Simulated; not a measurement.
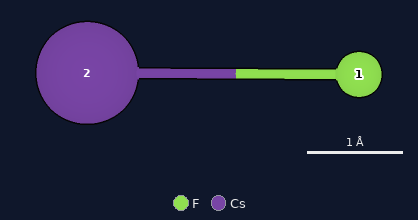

Fig. 1: The structure as given in the input (ball-and-stick view, seen at a tilt; atoms are numbered from 1 in the order of the input). Sticks mark near contacts. Bond lengths as drawn: Cs–F 2.93 Å.

## Energy and gradient calculation of CsF

The run: energy and gradient calculation of CsF. Method and program: CCSD/def2-SVP, RHF, core potentials def2-SVP.

A bond length was changed on purpose from its optimised value. Figures and captions count atoms from 1; the log counts them from 0 in places.

## The input
```yaml
crystal:
  periodic: [false, false, false]
  atoms:
    - {symbol: F, position_ang: [0.000000, 0.000000, -0.586349]}
    - {symbol: Cs, position_ang: [0.000000, 0.000000, 2.345351]}
basis:
  gaussian: {orbitals: def2-SVP}
correlation: {method: ccsd}
output: {forces: true}
```

Machine: 1 thread of AMD EPYC (Zen 5), 192 GiB of memory available, shared host.

Launch command:
```bash
dft run job.yaml --threads 1 --pin off --max-ram 2610MiB --events-out events.jsonl --progress --plain --runs-dir runs
```

## Log
```
Functional definition: HF
  name "HF"
  exchange = exact_x
  correlation = 0
353 factors; integrals over basis functions are off by at most 7.6e-4 eV
mean field evaluation 1: about -3241.5517 eV, gradient 3.9e1 eV
mean field evaluation 2: about -3241.5527 eV, gradient 3.9e1 eV
mean field evaluation 4: about -3244.2231 eV, gradient 1.0e0 eV
mean field evaluation 8: about -3244.2234 eV, gradient 1.3e-3 eV
mean field evaluation 16: about -3244.2234 eV, gradient 6.7e-6 eV
mean field -3244.22341184 eV, -119.2230113714 hartree, gradient 6.7e-6 eV, S^2 0.000000; 0 other end points of the search recorded, 0 dependent functions left out
1 core orbitals not correlated: weight in the atoms' cores, before any rotation towards them, 1.000 or more for the frozen orbitals, at most 0.000 for the correlated occupied ones
reference -3244.22341184 eV, -119.2230113714 hartree; 8, 8 occupied and 29, 29 virtual orbitals, 353 factors
second order -6.41093615 eV of doubles, -0.00000000 eV of singles
cycle   1  -6.33872679 eV  change    7.2e-2 eV  update   1.0e-1
cycle   2  -6.48778925 eV  change   -1.5e-1 eV  update   5.2e-2
cycle   3  -6.54223147 eV  change   -5.4e-2 eV  update   2.7e-2
cycle   4  -6.55064502 eV  change   -8.4e-3 eV  update   1.1e-2
cycle   5  -6.54709637 eV  change    3.5e-3 eV  update   5.5e-3
cycle   6  -6.54407796 eV  change    3.0e-3 eV  update   2.5e-3
cycle   7  -6.54388612 eV  change    1.9e-4 eV  update   1.1e-3
cycle   8  -6.54412721 eV  change   -2.4e-4 eV  update   6.9e-4
cycle   9  -6.54417449 eV  change   -4.7e-5 eV  update   3.2e-4
cycle  10  -6.54416582 eV  change    8.7e-6 eV  update   1.6e-4
cycle  11  -6.54419803 eV  change   -3.2e-5 eV  update   7.6e-5
cycle  12  -6.54420917 eV  change   -1.1e-5 eV  update   3.5e-5
cycle  13  -6.54419786 eV  change    1.1e-5 eV  update   1.3e-5
cycle  14  -6.54419329 eV  change    4.6e-6 eV  update   6.5e-6
the calculation of the forces begins
Total energy: -3250.76760513 eV, -119.4635060390 hartree
Atom 0 at     0.000000     0.000000    -0.586349 Å, force     0.000000     0.000000     1.763981 eV/Å
Atom 1 at     0.000000     0.000000     2.345351 Å, force    -0.000000     0.000000    -1.763981 eV/Å
Dipole moment:     0.000000    -0.000000     2.300121 e Å
```

## Key numbers

| quantity | value |
| --- | --- |
| outcome | converged |
| total energy | −119.463506 hartree |
| SCF energy | −119.223011 hartree |
| MP2 energy | −119.458609 hartree |
| CCSD energy | −119.463506 hartree |
| correlation energy | −0.240495 hartree |
| basis functions | 38 |
| largest force | 1.764 eV/Å |
| T1 diagnostic | 0.020 |
| SCF solution under orbital rotations | stable |
| peak memory | 0.1 GiB |

Run time: the run behind this (2 atoms in its input) needed 0.5 s (wall time) on one thread of AMD EPYC 9R45 (Zen 5). The machine was shared, and the program was a development build.
